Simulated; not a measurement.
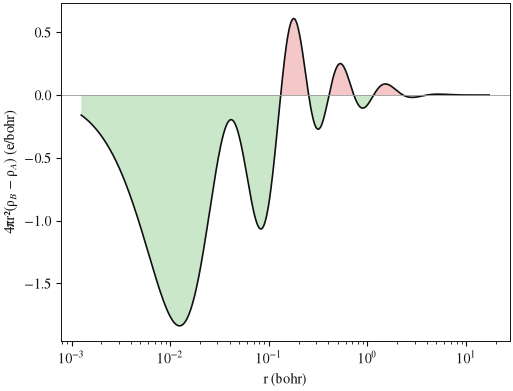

A free Zr atom in [Kr] 4d2 5s2 (open shells shared over both j by 2j + 1) was computed with two values of the speed of light (atomic units): c = 13703.6; c = 171.295. Method: Dirac Kohn-Sham, LDA (Slater exchange, Perdew-Wang correlation), spin-unpolarised, spherical densities, point nucleus; computed with the in-house radial solver.

The plot shows the radial density of run B less that of run A; on the logarithmic r axis, areas aren't charges.

### Which run is A and which is B? Where does the charge move?

A is c = 171.295; B is c = 13703.6. B holds 0.17 electrons more than A where the difference is positive (most at r = 0.18 bohr) and 0.17 electrons fewer where it is negative (most at r = 0.012 bohr), with no net change.

Time and hardware: two timed runs behind this took 0.12 s of wall time each, on one thread (processor not recorded).
